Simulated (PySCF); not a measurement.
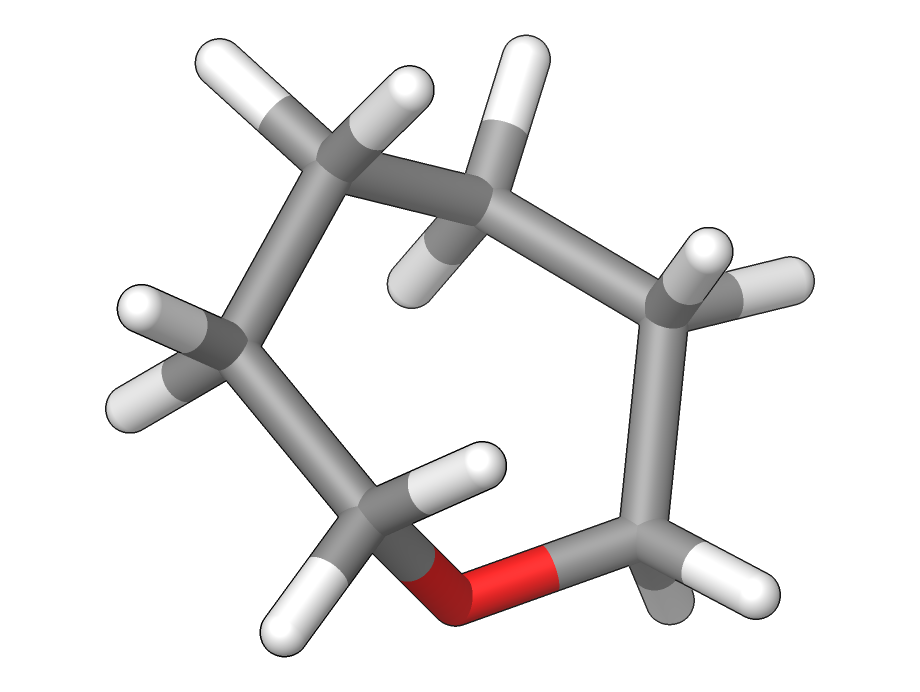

A stick model of a molecule. Every bond is drawn as one stick, whatever its order. Colours: carbon grey, oxygen red, hydrogen white.

The geometry was computed by an optimisation with PBE0-D3(BJ)/def2-SVP. No frequency run is at hand to confirm it as a minimum.

What does the picture show?

It has 19 atoms: 6 carbon, 12 hydrogen and 1 oxygen (C₆H₁₂O). As SMILES it reads `C1CCCOCC1`. Independent rings (smallest set): 1 of 7 members. Among its groups: ether. Coordination: 6 C tetrahedral; 1 O bent.

The parts below concern this one geometry. Atoms keep their numbers from picture to picture.

## Shape

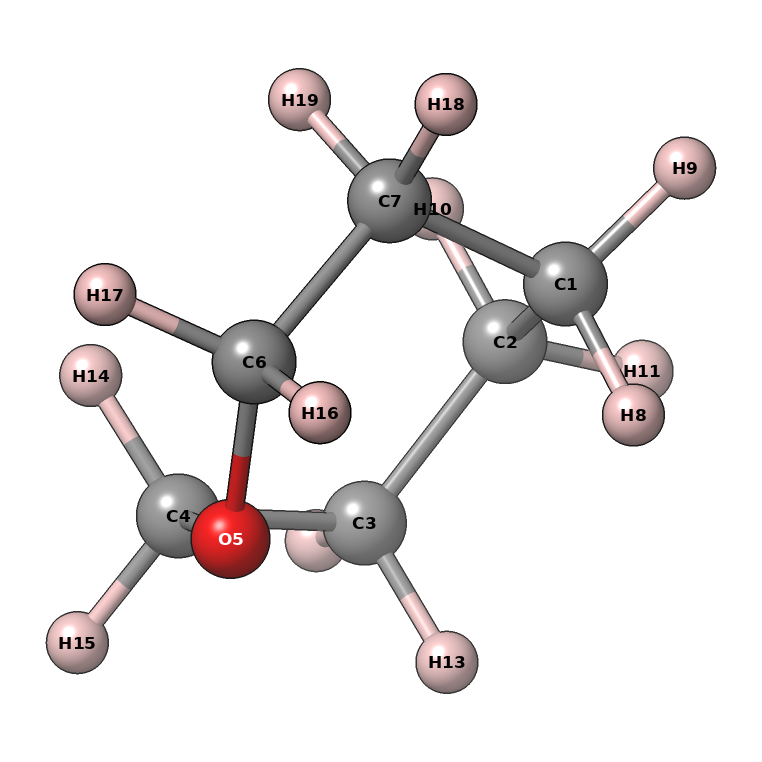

C4 lies behind O5. The molecule seen a little off the O5–C4 bond, O5 in front. Distant atoms are faded towards the background colour. No frequency run is at hand to confirm it as a minimum.

What is the torsion angle C6–O5–C4–C3? The sign is positive where the front bond must turn clockwise to cover the back bond.

96°, about perpendicular.

## Bond orders

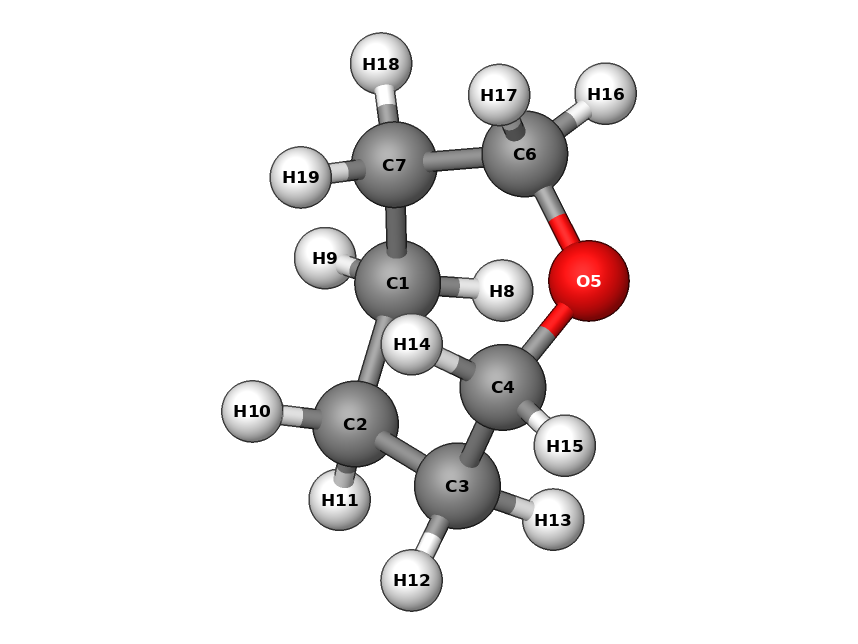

Every bond is drawn as one stick. No frequency run is at hand to confirm it as a minimum. Computed with PBE0/pcSseg-1 (PySCF 2.14.0).

List the Mayer bond orders of C1–C2, C1–C7, C2–C3, C3–C4, C4–O5, O5–C6, C6–C7 (bonds between heavy atoms, one of each equivalent set).

| bond | Mayer order | length (Å) |
| --- | --- | --- |
| C1–C2 | 1.04 | 1.529 |
| C1–C7 | 1.01 | 1.528 |
| C2–C3 | 1.04 | 1.524 |
| C3–C4 | 1.03 | 1.522 |
| C4–O5 | 0.92 | 1.404 |
| O5–C6 | 0.94 | 1.401 |
| C6–C7 | 1.02 | 1.530 |

## Ring current

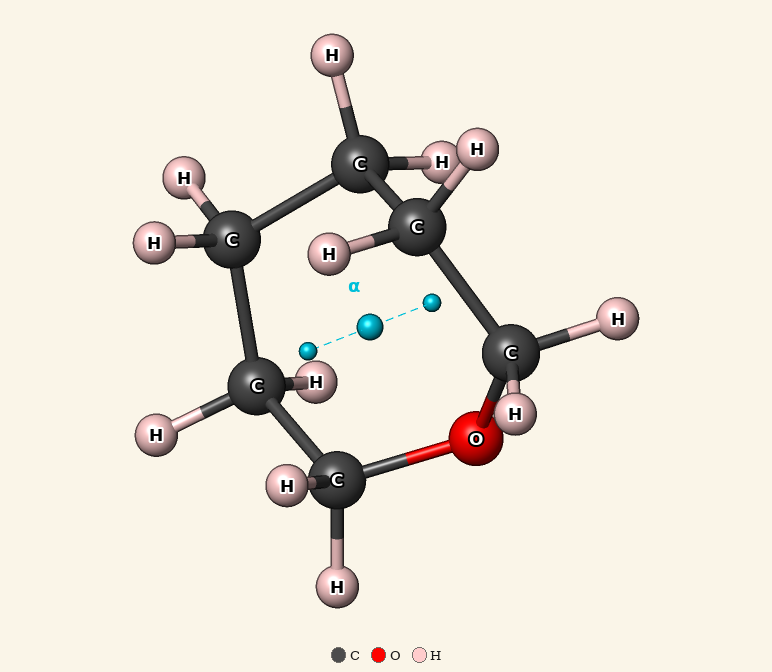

The small points mark where nucleus-independent chemical shifts (NICS) were computed: at the centre of each lettered ring and 1 Å above and below it. No frequency run is at hand to confirm it as a minimum. Properties computed with GIAO PBE0/pcSseg-1 NMR shielding, non-relativistic, gas phase (PySCF 2.14.0).

Give NICS(0), NICS(1) and the out-of-plane component NICS(1)zz for each ring (means of the two sides).

| ring | members | NICS(0) | NICS(1) | NICS(1)zz |
| --- | --- | --- | --- | --- |
| α | C6O | −2.7 | −2.2 | 2.4 |

Values in ppm.

What do the values say about the ring currents?

Ring α: weak, as in a non-aromatic ring. NICS is one index among several.

## Polarisability

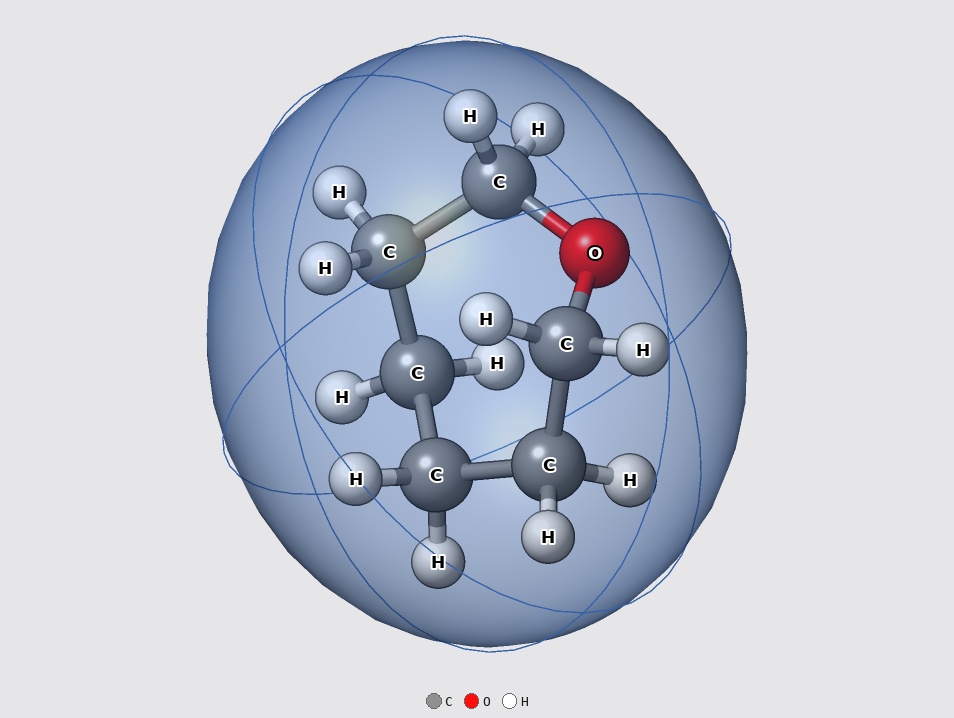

The ellipsoid shows the static dipole polarisability: its half-axes are proportional to the principal values. No frequency run is at hand to confirm it as a minimum. Level of theory: ωB97X-D/def2-SVPD (PySCF 2.14.0).

Give the principal values, the mean and the anisotropy.

Principal values 66.4, 75.4, 80.6 bohr³; mean 74.1 bohr³ (10.99 Å³); anisotropy 12.5 bohr³, so the longest axis is 1.21 times the shortest.

Wall times with 19 atoms in the input: PBE0/pcSseg-1 NMR shielding, 18 s; PBE0-D3(BJ)/def2-SVP geometry optimisation, 28 s; TDDFT wB97X-D/def2-SVPD, 72 s. They ran on one thread (processor not recorded). This isn't a like-for-like benchmark.
